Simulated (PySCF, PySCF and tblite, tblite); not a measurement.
# C₇H₉NO: telling isomers apart by computed NMR, part 3 of 4

PySCF and tblite. Atoms count from 0. The steps go on from the part before.

### Step 13. Shieldings, isomer C, conformer 1: WP04/pcSseg-1 in dimethylsulfoxide

What the job is given:

```
{"job": {"xc": "WP04", "basis": "pcSseg-1", "solvent": "dimethylsulfoxide", "kind": "nmr", "pop": false}, "charge": 0, "multiplicity": 1}
C     -2.501033    -0.090712    -0.392488
C     -1.588437     0.107298     0.820634
C     -0.149534     0.061340     0.406186
C      0.531876     1.204479    -0.000910
C      1.838504     1.133547    -0.417689
N      2.514511    -0.038917    -0.455936
O      3.708810    -0.083521    -0.839712
C      1.866088    -1.161546    -0.065688
C      0.560265    -1.134783     0.358529
H     -3.544793    -0.056886    -0.090327
H     -2.326845     0.690345    -1.129059
H     -2.305828    -1.052864    -0.860566
H     -1.808719     1.071197     1.283197
H     -1.786697    -0.678323     1.552091
H      0.039989     2.165103     0.010120
H      2.401755     1.997119    -0.736158
H      2.450234    -2.067589    -0.113393
H      0.091096    -2.058970     0.659510
```

Standard output:

```text
coarse grid: 15336 points
cycle   1  E = -411.1564936181  dE =  1.504e+00  |g| = 1.136e+00  |ddm| = 4.124e+00
cycle   2  E = -410.1231082715  dE =  1.033e+00  |g| = 2.365e+00  |ddm| = 3.418e+00
cycle   3  E = -411.3369842850  dE = -1.214e+00  |g| = 5.238e-01  |ddm| = 3.025e+00
cycle   4  E = -411.3955842384  dE = -5.860e-02  |g| = 1.937e-01  |ddm| = 5.788e-01
cycle   5  E = -411.3998010550  dE = -4.217e-03  |g| = 1.350e-01  |ddm| = 2.303e-01
cycle   6  E = -411.4041552101  dE = -4.354e-03  |g| = 1.799e-02  |ddm| = 1.294e-01
cycle   7  E = -411.4042232965  dE = -6.809e-05  |g| = 6.170e-03  |ddm| = 1.709e-02
cycle   8  E = -411.4042322429  dE = -8.946e-06  |g| = 1.263e-03  |ddm| = 5.906e-03
final grid: 149008 points
cycle   9  E = -411.4985649386  dE = -7.455e-05  |g| = 1.107e-02  |ddm| = 5.942e-02
cycle  10  E = -411.4985036819  dE =  6.126e-05  |g| = 2.010e-02  |ddm| = 2.520e-02
cycle  11  E = -411.4985898258  dE = -8.614e-05  |g| = 4.489e-03  |ddm| = 1.957e-02
cycle  12  E = -411.4985939880  dE = -4.162e-06  |g| = 5.732e-04  |ddm| = 3.987e-03
cycle  13  E = -411.4985940329  dE = -4.489e-08  |g| = 3.219e-04  |ddm| = 5.250e-04
cycle  14  E = -411.4985940549  dE = -2.201e-08  |g| = 7.097e-05  |ddm| = 2.602e-04
cycle  15  E = -411.4985940559  dE = -1.049e-09  |g| = 2.705e-05  |ddm| = 7.148e-05
cycle  16  E = -411.4985940561  dE = -1.437e-10  |g| = 1.071e-05  |ddm| = 2.601e-05
converged SCF energy = -411.4985940561

GIAO shielding tensors (ppm)
atom      isotropic    diamagn.    paramagn.     s11        s22        s33       span
  0 C      152.960     247.737     -94.778    142.309    143.587    172.983     30.675
  1 C      140.970     248.048    -107.078    130.905    133.536    158.468     27.563
  2 C       24.441     262.582    -238.141    -61.681    -31.234    166.239    227.920
  3 C       41.613     256.113    -214.501    -65.090     37.340    152.588    217.677
  4 C       28.927     249.097    -220.169    -51.192     22.187    115.787    166.979
  5 N      -66.820     320.447    -387.267   -187.073   -139.423    126.037    313.109
  6 O      -51.483     402.888    -454.371   -207.075    -97.134    149.761    356.835
  7 C       28.940     249.110    -220.170    -51.181     22.203    115.800    166.981
  8 C       41.606     256.116    -214.511    -65.097     37.336    152.578    217.674
  9 H       30.580      27.125       3.455     27.009     27.215     37.518     10.509
 10 H       30.895      31.326      -0.432     26.866     30.222     35.595      8.729
 11 H       30.893      31.327      -0.433     26.865     30.220     35.595      8.730
 12 H       29.321      30.920      -1.599     25.523     28.400     34.039      8.515
 13 H       29.322      30.925      -1.603     25.527     28.401     34.038      8.512
 14 H       24.628      33.950      -9.322     21.628     23.186     29.071      7.443
 15 H       23.879      29.566      -5.686     20.588     23.945     27.105      6.517
 16 H       23.879      29.569      -5.690     20.587     23.945     27.106      6.519
 17 H       24.628      33.956      -9.328     21.627     23.184     29.073      7.446
```

Run time: 31 s. Hardware: 1 thread of Intel Xeon Platinum 8488C, shared host.

This run: HOMO -7.50 eV, LUMO -3.16 eV; dipole 6.77 D.

### Step 14. Single-point energy, isomer C, conformer 1: PBE0/def2-SVP in dimethylsulfoxide

The job, as its differences from that of step 13:

```diff
@@ -1,2 +1,2 @@
-{"job": {"xc": "WP04", "basis": "pcSseg-1", "solvent": "dimethylsulfoxide", "kind": "nmr", "pop": false}, "charge": 0, "multiplicity": 1}
+{"job": {"xc": "PBE0", "basis": "def2-SVP", "solvent": "dimethylsulfoxide", "kind": "sp"}, "charge": 0, "multiplicity": 1}
 C     -2.501033    -0.090712    -0.392488
```

Standard output:

```text
coarse grid: 15336 points
cycle   1  E = -401.1227042815  dE =  1.647e+00  |g| = 8.666e-01  |ddm| = 4.714e+00
cycle   2  E = -400.6573494470  dE =  4.654e-01  |g| = 1.731e+00  |ddm| = 2.936e+00
cycle   3  E = -401.2559156959  dE = -5.986e-01  |g| = 2.540e-01  |ddm| = 2.299e+00
cycle   4  E = -401.2690297756  dE = -1.311e-02  |g| = 1.135e-01  |ddm| = 3.969e-01
cycle   5  E = -401.2717283535  dE = -2.699e-03  |g| = 3.582e-02  |ddm| = 1.419e-01
cycle   6  E = -401.2720426093  dE = -3.143e-04  |g| = 6.347e-03  |ddm| = 4.536e-02
cycle   7  E = -401.2720517036  dE = -9.094e-06  |g| = 2.285e-03  |ddm| = 7.979e-03
final grid: 149008 points
cycle   8  E = -401.3332630978  dE = -2.883e-05  |g| = 1.089e-02  |ddm| = 4.547e-02
cycle   9  E = -401.3332108315  dE =  5.227e-05  |g| = 1.931e-02  |ddm| = 3.204e-02
cycle  10  E = -401.3332892709  dE = -7.844e-05  |g| = 2.213e-03  |ddm| = 2.282e-02
cycle  11  E = -401.3332903770  dE = -1.106e-06  |g| = 2.644e-04  |ddm| = 2.601e-03
cycle  12  E = -401.3332903890  dE = -1.204e-08  |g| = 1.610e-04  |ddm| = 4.209e-04
cycle  13  E = -401.3332903953  dE = -6.270e-09  |g| = 3.642e-05  |ddm| = 1.892e-04
cycle  14  E = -401.3332903956  dE = -3.195e-10  |g| = 8.407e-06  |ddm| = 4.704e-05
converged SCF energy = -401.3332903956
```

Wall time 12 s (1 thread of Intel Xeon Platinum 8488C, shared host).

In short: HOMO -6.14 eV, LUMO -0.85 eV; dipole 6.17 D.

### Step 15. Boltzmann average, isomer C: properties at WP04/pcSseg-1 in dimethylsulfoxide

What the job is given:

```
{"job": {"study": "conf", "smiles": "CCc1cc[n+]([O-])cc1", "search": {"seed": 8485, "n_embed": 60, "ff_keep": 14, "window": 2.5, "nmax": 4, "temps": [250, 298.15, 350], "t_ref": 298.15, "order": 0.001}, "level": {"nmr": {"xc": "WP04", "basis": "pcSseg-1", "solvent": "dimethylsulfoxide"}, "sp": {"xc": "PBE0", "basis": "def2-SVP", "solvent": "dimethylsulfoxide"}}, "kind": "conf"}, "charge": 0, "multiplicity": 1}
C     -2.501033    -0.090712    -0.392488
C     -1.588437     0.107298     0.820634
C     -0.149534     0.061340     0.406186
C      0.531876     1.204479    -0.000910
C      1.838504     1.133547    -0.417689
N      2.514511    -0.038917    -0.455936
O      3.708810    -0.083521    -0.839712
C      1.866088    -1.161546    -0.065688
C      0.560265    -1.134783     0.358529
H     -3.544793    -0.056886    -0.090327
H     -2.326845     0.690345    -1.129059
H     -2.305828    -1.052864    -0.860566
H     -1.808719     1.071197     1.283197
H     -1.786697    -0.678323     1.552091
H      0.039989     2.165103     0.010120
H      2.401755     1.997119    -0.736158
H      2.450234    -2.067589    -0.113393
H      0.091096    -2.058970     0.659510
```

Standard output:

```text
conformer  sym    E(xTB)   E(DFT)   G(298.15 K)  weight  dipole/D
    1     Cs      0.000    0.000    0.000   1.0000    6.173

mean shielding (ppm) by class
class atoms           250 K   298.15 K      350 K
  0 C  0            152.959    152.959    152.959
  1 C  1             140.97     140.97     140.97
  2 C  2             24.441     24.441     24.441
  3 C  3,8           41.609     41.609     41.609
  4 C  4,7           28.934     28.934     28.934
  5 N  5             -66.82     -66.82     -66.82
  6 O  6            -51.483    -51.483    -51.483
  7 H  9,10,11       30.789     30.789     30.789
  8 H  12,13         29.321     29.321     29.321
  9 H  14,17         24.628     24.628     24.628
 10 H  15,16         23.879     23.879     23.879
```

Run time: 44 s. Hardware: 1 thread of Intel Xeon Platinum 8488C, shared host. This counts the runs that the step sums up.

The search (ETKDG and KDG, MMFF94s, GFN2-xTB) embedded 60 structures, kept 1 distinct ones after the force field and 1 after xTB; 1 was carried on (window 2.5 kcal/mol at the search's own energies). Energies: PBE0/def2-SVP in dimethylsulfoxide with D3(BJ).

The conformers at 298 K:

```csv
no.,group,mirror pair,ΔE xTB,ΔE DFT,ΔG,weight (%),μ (D),C0–C1–C2–C3 (°),"A, B, C (GHz)"
1,Cs,no,0.00,0.00,0.00,100.0,6.17,89,"4.61, 1.00, 0.88"
```

Energies in kcal/mol. ΔG holds xTB vibrations and rotation, symmetry numbers and mirror pairs.

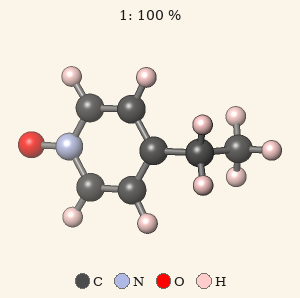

The one conformer.

Shifts against references run at the same level (¹H TMS 31.98, ¹³C TMS 175.9 ppm of shielding), by class of atoms, at 298 K:

```csv
atoms,environment,average
C2,substituted aromatic carbon,151.5
"C4, C7",aromatic CH next to a ring nitrogen,147.0
"C3, C8",aromatic CH,134.3
C1,sp3 CH2 on an aromatic ring,35.0
C0,methyl carbon,23.0
"H15, H16",hydrogen on an aromatic CH next to a ring nitrogen,8.10
"H14, H17",hydrogen on an aromatic CH,7.35
"H12, H13",hydrogen on an sp3 CH2 on an aromatic ring,2.66
"H9, H10, H11",hydrogen on a methyl carbon,1.19
N5,cationic ring nitrogen,-66.8 (σ)
O6,oxygen bonded to N,-51.5 (σ)
```

Effective distances for nuclear Overhauser effects, ⟨r⁻⁶⟩^(−1/6) over all pairs of two classes (Å): H9···H12 2.60; H12···H14 2.76; H14···H15 2.78; H9···H14 3.46.

### Step 16. Shieldings, isomer A, conformer 1: PBE/pcSseg-1 in methanol

What the job is given:

```
{"job": {"xc": "PBE", "basis": "pcSseg-1", "solvent": "methanol", "kind": "nmr", "pop": false}, "charge": 0, "multiplicity": 1}
C      2.432882     0.005654    -0.506137
C      1.545476    -0.360596     0.686428
C      0.107411    -0.090832     0.377910
C     -0.563016     1.035827     0.805732
C     -1.891179     1.250474     0.473046
C     -2.526899     0.295048    -0.303922
C     -1.832034    -0.816373    -0.715628
N     -0.534240    -1.016462    -0.392416
O      0.065890    -2.045794    -0.797306
H      3.475759    -0.184172    -0.267636
H      2.159073    -0.601034    -1.365242
H      2.316967     1.056927    -0.762222
H      1.658206    -1.428687     0.886170
H      1.845326     0.206640     1.568158
H     -0.027821     1.752719     1.409460
H     -2.410581     2.132784     0.808895
H     -3.559339     0.407566    -0.594041
H     -2.270641    -1.593372    -1.322906
```

Standard output:

```text
coarse grid: 15336 points
cycle   1  E = -401.2726571814  dE =  1.394e+00  |g| = 1.001e+00  |ddm| = 4.095e+00
cycle   2  E = -400.1039780044  dE =  1.169e+00  |g| = 2.476e+00  |ddm| = 3.444e+00
cycle   3  E = -401.3795961903  dE = -1.276e+00  |g| = 6.172e-01  |ddm| = 3.116e+00
cycle   4  E = -401.4665136741  dE = -8.692e-02  |g| = 2.105e-01  |ddm| = 7.326e-01
cycle   5  E = -401.4712896967  dE = -4.776e-03  |g| = 1.416e-01  |ddm| = 2.861e-01
cycle   6  E = -401.4762040554  dE = -4.914e-03  |g| = 2.657e-02  |ddm| = 1.638e-01
cycle   7  E = -401.4763679565  dE = -1.639e-04  |g| = 1.140e-02  |ddm| = 3.171e-02
cycle   8  E = -401.4763993900  dE = -3.143e-05  |g| = 2.274e-03  |ddm| = 1.039e-02
cycle   9  E = -401.4764005260  dE = -1.136e-06  |g| = 8.813e-04  |ddm| = 2.851e-03
final grid: 149008 points
cycle  10  E = -401.5621474493  dE = -1.065e-05  |g| = 2.094e-02  |ddm| = 6.058e-02
cycle  11  E = -401.5615354232  dE =  6.120e-04  |g| = 5.711e-02  |ddm| = 6.932e-02
cycle  12  E = -401.5622232523  dE = -6.878e-04  |g| = 9.911e-03  |ddm| = 5.971e-02
cycle  13  E = -401.5622455619  dE = -2.231e-05  |g| = 1.596e-03  |ddm| = 9.958e-03
cycle  14  E = -401.5622459838  dE = -4.220e-07  |g| = 6.376e-04  |ddm| = 1.423e-03
cycle  15  E = -401.5622460887  dE = -1.049e-07  |g| = 1.733e-04  |ddm| = 7.186e-04
cycle  16  E = -401.5622460962  dE = -7.445e-09  |g| = 3.293e-05  |ddm| = 1.747e-04
cycle  17  E = -401.5622460964  dE = -2.009e-10  |g| = 1.637e-05  |ddm| = 3.936e-05
converged SCF energy = -401.5622460964

GIAO shielding tensors (ppm)
atom      isotropic    diamagn.    paramagn.     s11        s22        s33       span
  0 C      169.835     246.497     -76.662    152.335    170.916    186.252     33.917
  1 C      151.492     246.875     -95.382    137.437    152.316    164.725     27.288
  2 C       25.288     255.685    -230.397    -34.052    -18.933    128.848    162.899
  3 C       51.710     254.969    -203.259    -50.761     48.698    157.193    207.954
  4 C       57.396     252.030    -194.633    -41.320     35.856    177.653    218.973
  5 C       53.240     257.098    -203.858    -54.552     46.593    167.681    222.233
  6 C       41.238     247.173    -205.934    -33.853     39.129    118.439    152.292
  7 N      -49.975     321.149    -371.123   -157.122   -118.931    126.128    283.250
  8 O      -77.304     402.694    -479.998   -342.139    -85.862    196.089    538.228
  9 H       30.397      27.362       3.035     26.438     27.285     37.468     11.030
 10 H       29.959      30.283      -0.324     24.249     30.616     35.012     10.763
 11 H       30.843      30.024       0.819     26.441     29.602     36.487     10.046
 12 H       28.160      29.964      -1.805     24.954     27.007     32.518      7.564
 13 H       28.966      30.445      -1.479     24.145     28.068     34.684     10.539
 14 H       23.942      32.839      -8.897     20.515     22.854     28.457      7.943
 15 H       24.379      30.589      -6.209     21.960     24.646     26.531      4.571
 16 H       24.116      29.183      -5.067     21.416     24.309     26.623      5.207
 17 H       23.336      30.036      -6.700     19.794     23.548     26.665      6.872
```

Run time: 25 s. Hardware: 1 thread of Intel Xeon Platinum 8488C, shared host.

This run: HOMO -5.33 eV, LUMO -1.83 eV; dipole 4.59 D.

### Step 17. Single-point energy, isomer A, conformer 1: BLYP/def2-SVP in methanol

The job, as its differences from that of step 16:

```diff
@@ -1,2 +1,2 @@
-{"job": {"xc": "PBE", "basis": "pcSseg-1", "solvent": "methanol", "kind": "nmr", "pop": false}, "charge": 0, "multiplicity": 1}
+{"job": {"xc": "BLYP", "basis": "def2-SVP", "solvent": "methanol", "kind": "sp"}, "charge": 0, "multiplicity": 1}
 C      2.432882     0.005654    -0.506137
```

Standard output:

```text
coarse grid: 15336 points
cycle   1  E = -401.3153688082  dE =  1.340e+00  |g| = 1.016e+00  |ddm| = 5.041e+00
cycle   2  E = -399.9364048093  dE =  1.379e+00  |g| = 2.580e+00  |ddm| = 4.696e+00
cycle   3  E = -401.4332734550  dE = -1.497e+00  |g| = 6.173e-01  |ddm| = 4.217e+00
cycle   4  E = -401.5231608495  dE = -8.989e-02  |g| = 2.325e-01  |ddm| = 9.242e-01
cycle   5  E = -401.5300506662  dE = -6.890e-03  |g| = 1.504e-01  |ddm| = 3.790e-01
cycle   6  E = -401.5358438387  dE = -5.793e-03  |g| = 2.717e-02  |ddm| = 2.098e-01
cycle   7  E = -401.5360236340  dE = -1.798e-04  |g| = 1.143e-02  |ddm| = 4.045e-02
cycle   8  E = -401.5360563952  dE = -3.276e-05  |g| = 2.346e-03  |ddm| = 1.286e-02
cycle   9  E = -401.5360576453  dE = -1.250e-06  |g| = 9.454e-04  |ddm| = 3.668e-03
final grid: 149008 points
cycle  10  E = -401.6330214033  dE = -6.676e-05  |g| = 9.800e-03  |ddm| = 6.188e-02
cycle  11  E = -401.6329435878  dE =  7.782e-05  |g| = 2.064e-02  |ddm| = 3.053e-02
cycle  12  E = -401.6330356190  dE = -9.203e-05  |g| = 6.866e-03  |ddm| = 2.760e-02
cycle  13  E = -401.6330462749  dE = -1.066e-05  |g| = 8.645e-04  |ddm| = 8.691e-03
cycle  14  E = -401.6330464165  dE = -1.416e-07  |g| = 3.768e-04  |ddm| = 1.134e-03
cycle  15  E = -401.6330464541  dE = -3.760e-08  |g| = 1.090e-04  |ddm| = 5.377e-04
cycle  16  E = -401.6330464571  dE = -3.076e-09  |g| = 2.121e-05  |ddm| = 1.332e-04
cycle  17  E = -401.6330464572  dE = -7.662e-11  |g| = 1.220e-05  |ddm| = 3.078e-05
converged SCF energy = -401.6330464572
```

Wall time 12 s (1 thread of Intel Xeon Platinum 8488C, shared host).

This run: HOMO -4.93 eV, LUMO -1.47 eV; dipole 4.38 D.

### Step 18. Shieldings, isomer A, conformer 2: PBE/pcSseg-1 in methanol

What the job is given:

```
{"job": {"xc": "PBE", "basis": "pcSseg-1", "solvent": "methanol", "kind": "nmr", "pop": false}, "charge": 0, "multiplicity": 1}
C      2.489568    -0.727365    -0.132680
C      1.575867     0.330423     0.464940
C      0.123544     0.177496     0.140226
C     -0.429050    -0.818279    -0.636399
C     -1.794925    -0.865085    -0.872868
C     -2.591487     0.117122    -0.307604
C     -2.011805     1.097292     0.461695
N     -0.680886     1.136416     0.688199
O     -0.182011     2.048932     1.399208
H      2.439430    -0.716511    -1.219227
H      3.517004    -0.527907     0.161007
H      2.221634    -1.719587     0.223593
H      1.669380     0.341303     1.556142
H      1.883328     1.328676     0.135580
H      0.215944    -1.568514    -1.063370
H     -2.221420    -1.646418    -1.480462
H     -3.658941     0.127854    -0.459482
H     -2.573933     1.890469     0.929845
```

Standard output:

```text
coarse grid: 15336 points
cycle   1  E = -401.2718479524  dE =  1.399e+00  |g| = 1.004e+00  |ddm| = 4.150e+00
cycle   2  E = -400.0992763231  dE =  1.173e+00  |g| = 2.481e+00  |ddm| = 3.511e+00
cycle   3  E = -401.3839112470  dE = -1.285e+00  |g| = 6.033e-01  |ddm| = 3.163e+00
cycle   4  E = -401.4657559626  dE = -8.184e-02  |g| = 2.159e-01  |ddm| = 7.345e-01
cycle   5  E = -401.4711141764  dE = -5.358e-03  |g| = 1.419e-01  |ddm| = 2.969e-01
cycle   6  E = -401.4761081968  dE = -4.994e-03  |g| = 2.433e-02  |ddm| = 1.645e-01
cycle   7  E = -401.4762428306  dE = -1.346e-04  |g| = 1.106e-02  |ddm| = 2.948e-02
cycle   8  E = -401.4762724218  dE = -2.959e-05  |g| = 2.079e-03  |ddm| = 1.002e-02
cycle   9  E = -401.4762733568  dE = -9.350e-07  |g| = 8.259e-04  |ddm| = 2.530e-03
final grid: 149008 points
cycle  10  E = -401.5626260679  dE = -3.061e-05  |g| = 2.069e-02  |ddm| = 7.544e-02
cycle  11  E = -401.5620525983  dE =  5.735e-04  |g| = 5.538e-02  |ddm| = 6.825e-02
cycle  12  E = -401.5626985351  dE = -6.459e-04  |g| = 1.029e-02  |ddm| = 5.910e-02
cycle  13  E = -401.5627226550  dE = -2.412e-05  |g| = 1.521e-03  |ddm| = 1.031e-02
cycle  14  E = -401.5627230071  dE = -3.521e-07  |g| = 6.508e-04  |ddm| = 1.307e-03
cycle  15  E = -401.5627231155  dE = -1.085e-07  |g| = 1.705e-04  |ddm| = 7.369e-04
cycle  16  E = -401.5627231226  dE = -7.064e-09  |g| = 3.866e-05  |ddm| = 1.752e-04
cycle  17  E = -401.5627231229  dE = -2.882e-10  |g| = 1.844e-05  |ddm| = 4.490e-05
converged SCF energy = -401.5627231229

GIAO shielding tensors (ppm)
atom      isotropic    diamagn.    paramagn.     s11        s22        s33       span
  0 C      172.082     247.650     -75.569    167.175    168.252    180.818     13.644
  1 C      153.205     247.030     -93.826    147.979    154.241    157.394      9.415
  2 C       25.579     256.240    -230.660    -32.969    -15.840    125.548    158.517
  3 C       55.736     255.077    -199.341    -50.438     45.670    171.977    222.416
  4 C       57.983     251.729    -193.746    -41.460     36.871    178.538    219.998
  5 C       54.217     257.361    -203.143    -54.639     48.208    169.083    223.723
  6 C       41.999     247.160    -205.161    -32.320     39.578    118.740    151.060
  7 N      -51.509     320.276    -371.785   -162.694   -118.229    126.396    289.090
  8 O      -91.737     402.670    -494.407   -381.725    -87.038    193.552    575.278
  9 H       30.288      30.340      -0.051     26.205     28.395     36.266     10.061
 10 H       30.005      26.806       3.199     24.909     28.170     36.936     12.027
 11 H       30.292      30.345      -0.053     26.211     28.396     36.268     10.057
 12 H       28.779      29.960      -1.181     23.095     29.016     34.226     11.131
 13 H       28.783      29.952      -1.169     23.105     29.009     34.236     11.130
 14 H       24.092      34.080      -9.989     19.981     22.225     30.069     10.088
 15 H       24.292      30.861      -6.568     21.595     24.536     26.746      5.151
 16 H       24.067      29.137      -5.070     21.248     24.251     26.701      5.453
 17 H       23.276      29.808      -6.531     19.549     23.702     26.578      7.028
```

It took 25 s on 1 thread of Intel Xeon Platinum 8488C, shared host.

This run: HOMO -5.33 eV, LUMO -1.80 eV; dipole 4.49 D.

### Step 19. Single-point energy, isomer A, conformer 2: BLYP/def2-SVP in methanol

The job, as its differences from that of step 18:

```diff
@@ -1,2 +1,2 @@
-{"job": {"xc": "PBE", "basis": "pcSseg-1", "solvent": "methanol", "kind": "nmr", "pop": false}, "charge": 0, "multiplicity": 1}
+{"job": {"xc": "BLYP", "basis": "def2-SVP", "solvent": "methanol", "kind": "sp"}, "charge": 0, "multiplicity": 1}
 C      2.489568    -0.727365    -0.132680
```

Standard output:

```text
coarse grid: 15336 points
cycle   1  E = -401.3135805407  dE =  1.345e+00  |g| = 1.021e+00  |ddm| = 5.145e+00
cycle   2  E = -399.9626916693  dE =  1.351e+00  |g| = 2.567e+00  |ddm| = 5.012e+00
cycle   3  E = -401.4422408416  dE = -1.480e+00  |g| = 5.908e-01  |ddm| = 4.483e+00
cycle   4  E = -401.5227618863  dE = -8.052e-02  |g| = 2.351e-01  |ddm| = 8.926e-01
cycle   5  E = -401.5301185111  dE = -7.357e-03  |g| = 1.495e-01  |ddm| = 3.848e-01
cycle   6  E = -401.5359121012  dE = -5.794e-03  |g| = 2.477e-02  |ddm| = 2.099e-01
cycle   7  E = -401.5360591187  dE = -1.470e-04  |g| = 1.102e-02  |ddm| = 3.700e-02
cycle   8  E = -401.5360896506  dE = -3.053e-05  |g| = 2.122e-03  |ddm| = 1.234e-02
cycle   9  E = -401.5360906651  dE = -1.015e-06  |g| = 8.614e-04  |ddm| = 3.186e-03
final grid: 149008 points
cycle  10  E = -401.6333891882  dE = -7.549e-05  |g| = 9.669e-03  |ddm| = 7.894e-02
cycle  11  E = -401.6333263855  dE =  6.280e-05  |g| = 1.894e-02  |ddm| = 2.854e-02
cycle  12  E = -401.6334024984  dE = -7.611e-05  |g| = 7.041e-03  |ddm| = 2.589e-02
cycle  13  E = -401.6334137431  dE = -1.124e-05  |g| = 7.557e-04  |ddm| = 8.927e-03
cycle  14  E = -401.6334138381  dE = -9.504e-08  |g| = 3.681e-04  |ddm| = 9.633e-04
cycle  15  E = -401.6334138730  dE = -3.489e-08  |g| = 1.061e-04  |ddm| = 4.998e-04
cycle  16  E = -401.6334138758  dE = -2.822e-09  |g| = 2.401e-05  |ddm| = 1.301e-04
cycle  17  E = -401.6334138759  dE = -1.108e-10  |g| = 1.228e-05  |ddm| = 3.358e-05
converged SCF energy = -401.6334138759
```

Run time: 11 s. Hardware: 1 thread of Intel Xeon Platinum 8488C, shared host.

Key values: HOMO -4.92 eV, LUMO -1.44 eV; dipole 4.27 D.

[end of part 3 of 4]
